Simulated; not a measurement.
# SnH₆SO: geometry relaxation (part 1 of 2)

The run: geometry relaxation of SnH₆SO. Method and program: RKS PBE/def2-SVP.

The input holds or restrains some coordinates. It belongs to a series of runs on one base structure; here: pulled along the bonds that form and break, towards end B.

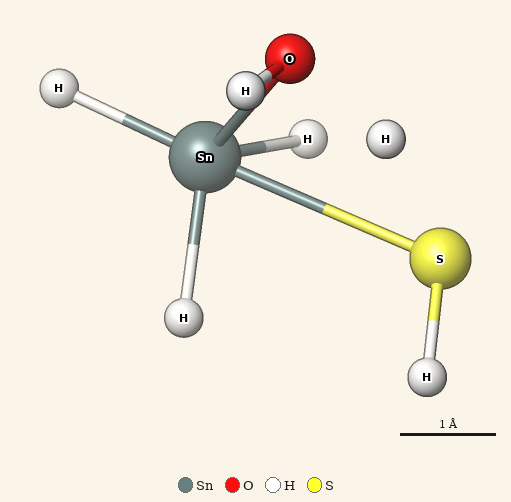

The structure as given in the input (ball-and-stick view, seen at an oblique angle). Sticks mark near contacts. Bond lengths as drawn: H–O 1.01 Å, H–S 1.40 Å, H–Sn 1.74 Å, O–Sn 2.31 Å and S–Sn 2.74 Å.

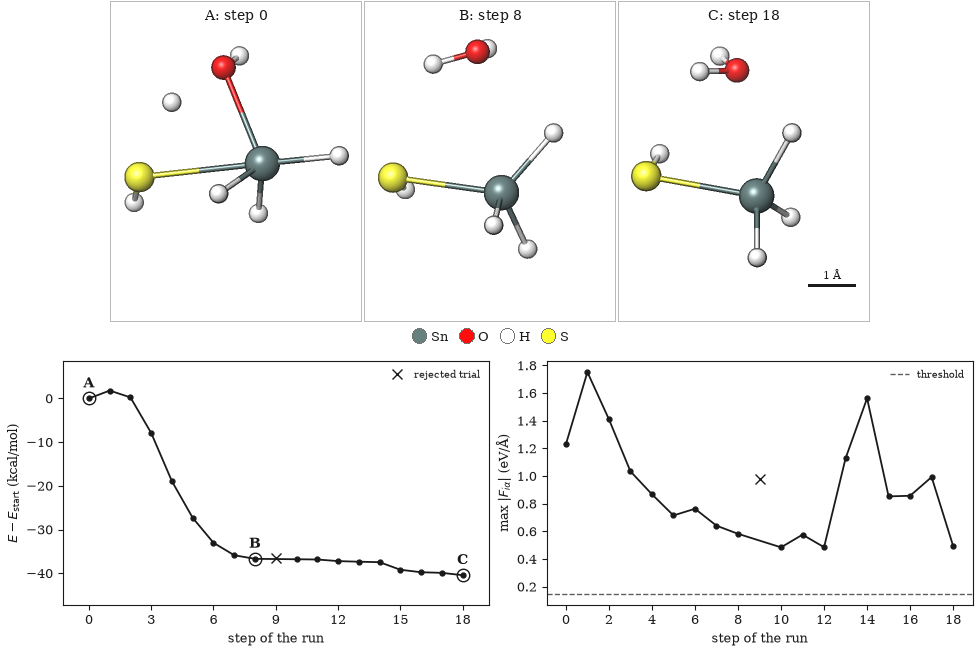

Frames of the restrained relaxation (ball-and-stick view, seen at a tilt) above the curves, on which the letters mark them (the first geometry is step 0 here and step 1 in the log).

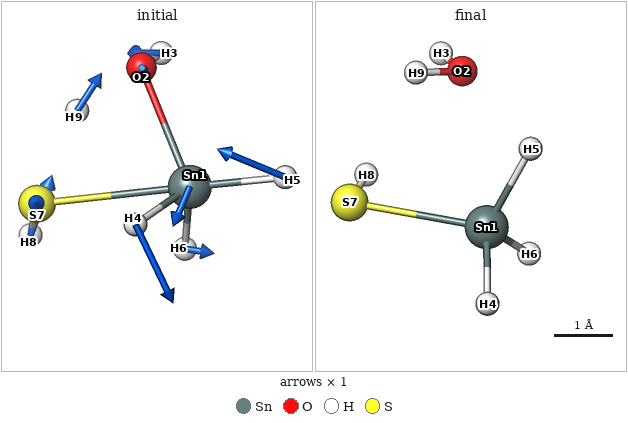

Before (left) and after (right) the restrained relaxation, at one scale (ball-and-stick view, seen at a tilt). The blue arrows give the displacements, at true length. After 18 geometry steps the energy has fallen by 40.4 kcal/mol. The largest force component goes from 1.2 to 0.49 eV/Å. The line search rejected the trial step at point 9 (counted from 0) and went back. The largest move after the best rigid fit is that of H4, 1.53 Å. By element the largest moves are H 1.53 Å, O 0.80 Å, Sn 0.78 Å, S 0.44 Å. Among the contacts that change: Sn1–O2 2.310 → 3.161 Å, O2–H9 1.351 → 0.992 Å, Sn1–S7 2.740 → 2.448 Å, S7–H8 1.400 → 1.363 Å. New bonds form: O2–H9 (1.35 → 0.99 Å). Bonds break: Sn1–O2 (2.31 → 3.16 Å). Among the angles that change: H5–Sn1–S7 176.6° → 111.1°, H4–Sn1–S7 67.2° → 104.1°, H6–Sn1–S7 72.8° → 108.8°. (Atoms are counted from 1 in the order of the input.)

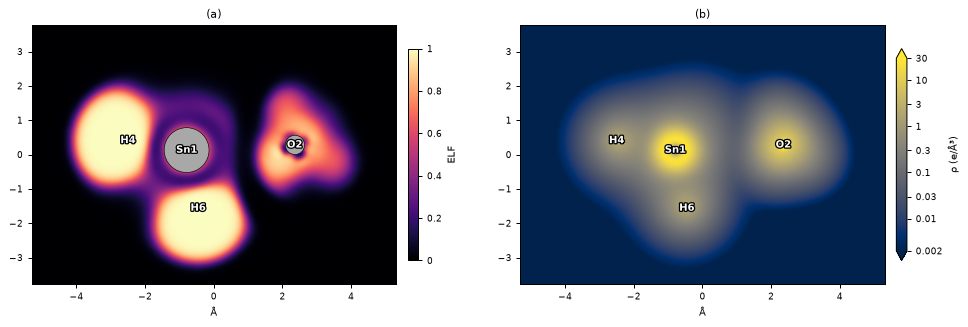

(a) electron localisation function; (b) total electron density on the plane of atoms H4, Sn1 and H6. Grey discs, where drawn, cover atomic cores. Sn1···O2 (3.16 Å): ρ at the midpoint is about 0.08 e/Å³; the ELF is only about 0.05 between them.

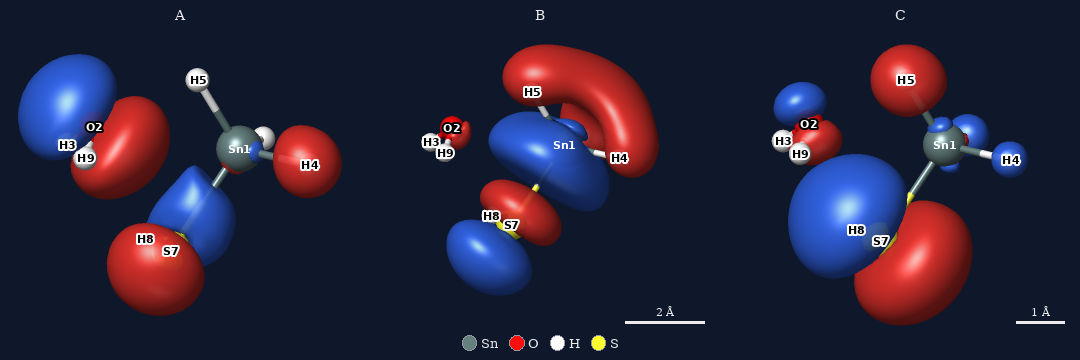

Three frontier orbitals at ±0.08 Å⁻³ᐟ² (red and blue are the two phases). A is the HOMO−1 (−6.90 eV). C is the HOMO (−5.89 eV). B is the LUMO (−1.20 eV). By Hirshfeld shares it lies mainly on Sn1 (45 %) and S7 (30 %). The HOMO–LUMO gap is 4.69 eV between the orbital energies.

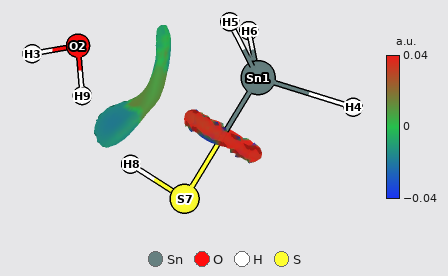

Non-covalent interaction (NCI) plot: the surface where the reduced density gradient is 0.5, for densities under 0.05 a.u., coloured by sign(λ₂)ρ; seen at a tilt.

These pictures come from the run below.

Input:
```yaml
crystal:
  periodic: [false, false, false]
  atoms:
    - { symbol: Sn, position_ang: [0.0, 0.0, 0.0] }
    - { symbol: O, position_ang: [0.0, 0.0, 2.31] }
    - { symbol: H, position_ang: [-0.9095, -0.2814, 2.6471] }
    - { symbol: H, position_ang: [1.6408, 0.0, -0.5794] }
    - { symbol: H, position_ang: [-0.8195, 1.4198, -0.5794] }
    - { symbol: H, position_ang: [-0.8195, -1.4198, -0.5794] }
    - { symbol: S, position_ang: [1.4301, -2.1716, 0.864] }
    - { symbol: H, position_ang: [0.645, -3.3249, 0.7468] }
    - { symbol: H, position_ang: [0.7327, -1.1126, 2.0831] }
basis:
  gaussian: { orbitals: def2-SVP }
hamiltonian:
  xc: pbe
relax:
  f_tol: 0.15
  max_steps: 25
  restrain:
    - { distance: [0, 6], at: 2.44, k: 30.0 }
    - { distance: [8, 1], at: 1.01, k: 30.0 }
    - { distance: [0, 1], at: 3.16, k: 30.0 }
    - { distance: [8, 6], at: 2.6, k: 30.0 }
output:
  orbitals: {}
```

Launched with:
```bash
dft run input.yaml --threads 2 --pin off --max-ram 3072MiB --backend cpu --events-out ev --progress --plain --runs-dir out
```

Log:
```
The last accepted step is kept in [file] (removed where the run ends without a failure and the disk answers)
Engine: dft, aarch64-unknown-linux-gnu
Functional definition: PBE
  parameter kappa = 0.804
  parameter beta = 0.06672455060314922
  exchange = pbe_x(kappa = kappa, mu = beta*pi^2/3)
  correlation = pbe_c(beta = beta)
987 factors; their error is unknown
mean field evaluation 1: about -18792.1803 eV, gradient 5.1e1 eV
mean field evaluation 2: about -18749.3620 eV, gradient 1.4e2 eV
mean field evaluation 4: about -18796.9651 eV, gradient 1.1e1 eV
mean field evaluation 8: about -18797.3795 eV, gradient 1.9e-1 eV
mean field evaluation 16: about -18797.3504 eV, gradient 8.4e-5 eV
mean field -18797.35036188 eV, -690.7898844975 hartree, gradient 1.9e-5 eV, S^2 0.000000; 0 other end points of the search recorded, 0 dependent functions left out
the calculation of the forces begins
reference -18797.35040139 eV, -690.7898859492 hartree; 26, 26 occupied and 62, 62 virtual orbitals, 987 factors
relax step   1: F+E_penalty+E_count = -18797.35036188 eV  Δ(F+E_penalty+E_count) = +0.000e0 eV  max|allowed force component| = 1.230e0 eV/Å  E_restraint = 24.54484460 eV  max|allowed force component, restraints' pulls added| = 2.365e1 eV/Å  Δτ_max = 0.0000 Å  (27 SCF iters, accepted)
  distance Sn 0 - S 6 = 2.7400 Å
  distance H 8 - O 1 = 1.3514 Å
  distance Sn 0 - O 1 = 2.3100 Å
  distance H 8 - S 6 = 1.7590 Å
these checks for a lower state are left out or cut short: starts, cluster_reference, orbital_swaps, neighbouring_geometries, increment
987 factors; their error is unknown
mean field -18797.27216492 eV, -690.7870108122 hartree, gradient 1.0e-5 eV, S^2 0.000000; 0 other end points of the search recorded, 0 dependent functions left out
[... from here on the field's lines of each further geometry are left out, up to the last ...]
relax step   2: F+E_penalty+E_count = -18797.27216492 eV  Δ(F+E_penalty+E_count) = +7.820e-2 eV  max|allowed force component| = 1.752e0 eV/Å  E_restraint = 9.65465376 eV  max|allowed force component, restraints' pulls added| = 1.481e1 eV/Å  Δτ_max = 0.1977 Å  (34 SCF iters, accepted)
relax step   3: F+E_penalty+E_count = -18797.33998897 eV  Δ(F+E_penalty+E_count) = -6.782e-2 eV  max|allowed force component| = 1.411e0 eV/Å  E_restraint = 2.43290792 eV  max|allowed force component, restraints' pulls added| = 7.521e0 eV/Å  Δτ_max = 0.1948 Å  (33 SCF iters, accepted)
relax step   4: F+E_penalty+E_count = -18797.69341689 eV  Δ(F+E_penalty+E_count) = -3.534e-1 eV  max|allowed force component| = 1.034e0 eV/Å  E_restraint = 0.12307538 eV  max|allowed force component, restraints' pulls added| = 2.224e0 eV/Å  Δτ_max = 0.1924 Å  (32 SCF iters, accepted)
relax step   5: F+E_penalty+E_count = -18798.17279624 eV  Δ(F+E_penalty+E_count) = -4.794e-1 eV  max|allowed force component| = 8.686e-1 eV/Å  E_restraint = 0.02346528 eV  max|allowed force component, restraints' pulls added| = 5.584e-1 eV/Å  Δτ_max = 0.1948 Å  (28 SCF iters, accepted)
relax step   6: F+E_penalty+E_count = -18798.53532903 eV  Δ(F+E_penalty+E_count) = -3.625e-1 eV  max|allowed force component| = 7.155e-1 eV/Å  E_restraint = 0.01499564 eV  max|allowed force component, restraints' pulls added| = 5.766e-1 eV/Å  Δτ_max = 0.1999 Å  (28 SCF iters, accepted)
relax step   7: F+E_penalty+E_count = -18798.78222209 eV  Δ(F+E_penalty+E_count) = -2.469e-1 eV  max|allowed force component| = 7.638e-1 eV/Å  E_restraint = 0.00620062 eV  max|allowed force component, restraints' pulls added| = 5.551e-1 eV/Å  Δτ_max = 0.1937 Å  (26 SCF iters, accepted)
relax step   8: F+E_penalty+E_count = -18798.90591291 eV  Δ(F+E_penalty+E_count) = -1.237e-1 eV  max|allowed force component| = 6.414e-1 eV/Å  E_restraint = 0.00703331 eV  max|allowed force component, restraints' pulls added| = 3.555e-1 eV/Å  Δτ_max = 0.1995 Å  (26 SCF iters, accepted)
relax step   9: F+E_penalty+E_count = -18798.94135670 eV  Δ(F+E_penalty+E_count) = -3.544e-2 eV  max|allowed force component| = 5.828e-1 eV/Å  E_restraint = 0.00937644 eV  max|allowed force component, restraints' pulls added| = 1.188e-1 eV/Å  Δτ_max = 0.1421 Å  (26 SCF iters, accepted)
relax step  10: F+E_penalty+E_count = -18798.93081389 eV  Δ(F+E_penalty+E_count) = +1.054e-2 eV  max|allowed force component| = 9.759e-1 eV/Å  E_restraint = 0.00910884 eV  max|allowed force component, restraints' pulls added| = 9.759e-1 eV/Å  Δτ_max = 0.1925 Å  (26 SCF iters, rejected (line search))
relax step  11: F+E_penalty+E_count = -18798.94569967 eV  Δ(F+E_penalty+E_count) = -4.343e-3 eV  max|allowed force component| = 4.847e-1 eV/Å  E_restraint = 0.00922407 eV  max|allowed force component, restraints' pulls added| = 2.901e-1 eV/Å  Δτ_max = 0.0939 Å  (27 SCF iters, accepted)
relax step  12: F+E_penalty+E_count = -18798.94808874 eV  Δ(F+E_penalty+E_count) = -2.389e-3 eV  max|allowed force component| = 5.765e-1 eV/Å  E_restraint = 0.00906580 eV  max|allowed force component, restraints' pulls added| = 3.581e-1 eV/Å  Δτ_max = 0.0975 Å  (27 SCF iters, accepted)
relax step  13: F+E_penalty+E_count = -18798.96405023 eV  Δ(F+E_penalty+E_count) = -1.596e-2 eV  max|allowed force component| = 4.858e-1 eV/Å  E_restraint = 0.00907539 eV  max|allowed force component, restraints' pulls added| = 1.929e-1 eV/Å  Δτ_max = 0.1499 Å  (26 SCF iters, accepted)
relax step  14: F+E_penalty+E_count = -18798.97006736 eV  Δ(F+E_penalty+E_count) = -6.017e-3 eV  max|allowed force component| = 1.128e0 eV/Å  E_restraint = 0.00745940 eV  max|allowed force component, restraints' pulls added| = 1.136e0 eV/Å  Δτ_max = 0.1919 Å  (31 SCF iters, accepted)
relax step  15: F+E_penalty+E_count = -18798.97454170 eV  Δ(F+E_penalty+E_count) = -4.474e-3 eV  max|allowed force component| = 1.563e0 eV/Å  E_restraint = 0.00502195 eV  max|allowed force component, restraints' pulls added| = 1.283e0 eV/Å  Δτ_max = 0.1948 Å  (32 SCF iters, accepted)
relax step  16: F+E_penalty+E_count = -18799.04956679 eV  Δ(F+E_penalty+E_count) = -7.503e-2 eV  max|allowed force component| = 8.533e-1 eV/Å  E_restraint = 0.00446367 eV  max|allowed force component, restraints' pulls added| = 6.423e-1 eV/Å  Δτ_max = 0.1998 Å  (27 SCF iters, accepted)
relax step  17: F+E_penalty+E_count = -18799.07447591 eV  Δ(F+E_penalty+E_count) = -2.491e-2 eV  max|allowed force component| = 8.578e-1 eV/Å  E_restraint = 0.00355733 eV  max|allowed force component, restraints' pulls added| = 5.152e-1 eV/Å  Δτ_max = 0.1969 Å  (26 SCF iters, accepted)
relax step  18: F+E_penalty+E_count = -18799.08053418 eV  Δ(F+E_penalty+E_count) = -6.058e-3 eV  max|allowed force component| = 9.931e-1 eV/Å  E_restraint = 0.00220911 eV  max|allowed force component, restraints' pulls added| = 7.975e-1 eV/Å  Δτ_max = 0.1917 Å  (25 SCF iters, accepted)
the calculation of the forces begins
reference -18799.10371794 eV, -690.8543191442 hartree; 26, 26 occupied and 62, 62 virtual orbitals, 987 factors
relax step  19: F+E_penalty+E_count = -18799.10367936 eV  Δ(F+E_penalty+E_count) = -2.315e-2 eV  max|allowed force component| = 4.950e-1 eV/Å  E_restraint = 0.00591322 eV  max|allowed force component, restraints' pulls added| = 7.019e-2 eV/Å  Δτ_max = 0.2000 Å  (26 SCF iters, accepted)
  distance Sn 0 - S 6 = 2.4477 Å
  distance H 8 - O 1 = 0.9917 Å
  distance Sn 0 - O 1 = 3.1609 Å
  distance H 8 - S 6 = 2.6007 Å
987 factors; their error is unknown
mean field evaluation 160: about -18799.1336 eV, gradient 2.7e-2 eV
mean field -18799.10367936 eV, -690.8543177262 hartree, gradient 1.6e-5 eV, S^2 0.000000; 1 other end points of the search recorded, 0 dependent functions left out
the calculation of the forces begins
reference -18799.10371794 eV, -690.8543191442 hartree; 26, 26 occupied and 62, 62 virtual orbitals, 987 factors
Total energy: -18799.10371794 eV, -690.8543191442 hartree
Atom 0 at     0.454647    -0.366458    -0.558924 Å, force    -0.123780     0.169868    -0.220594 eV/Å
Atom 1 at    -0.678778    -0.448702     2.390670 Å, force     0.494976    -0.105392     0.148554 eV/Å
Atom 2 at    -1.088746    -1.085293     3.005047 Å, force    -0.070193     0.006663     0.009460 eV/Å
Atom 3 at     1.393042    -0.236451    -2.011179 Å, force     0.002201    -0.022245     0.019587 eV/Å
Atom 4 at     0.364632     1.176326     0.197102 Å, force     0.006998     0.039176     0.021719 eV/Å
Atom 5 at    -1.094662    -1.034415    -0.904607 Å, force    -0.004041    -0.010313     0.012723 eV/Å
Atom 6 at     1.708182    -1.951155     0.822629 Å, force     0.142562    -0.183765     0.124406 eV/Å
Atom 7 at     0.552735    -2.337272     1.433796 Å, force     0.036050    -0.036496    -0.031129 eV/Å
Atom 8 at     0.289049    -0.607081     2.538267 Å, force    -0.484772     0.142504    -0.084725 eV/Å
Dipole moment:    -0.221189    -0.087219     0.240350 e Å
```

Cost: a run of the PBE/def2-SVP relaxation behind this (9 atoms in its input) took 27 s (wall time) on 2 threads of Arm Neoverse V2, with a peak memory of 0.12 GiB. The host was shared, so the time is rough. The program was a development build.
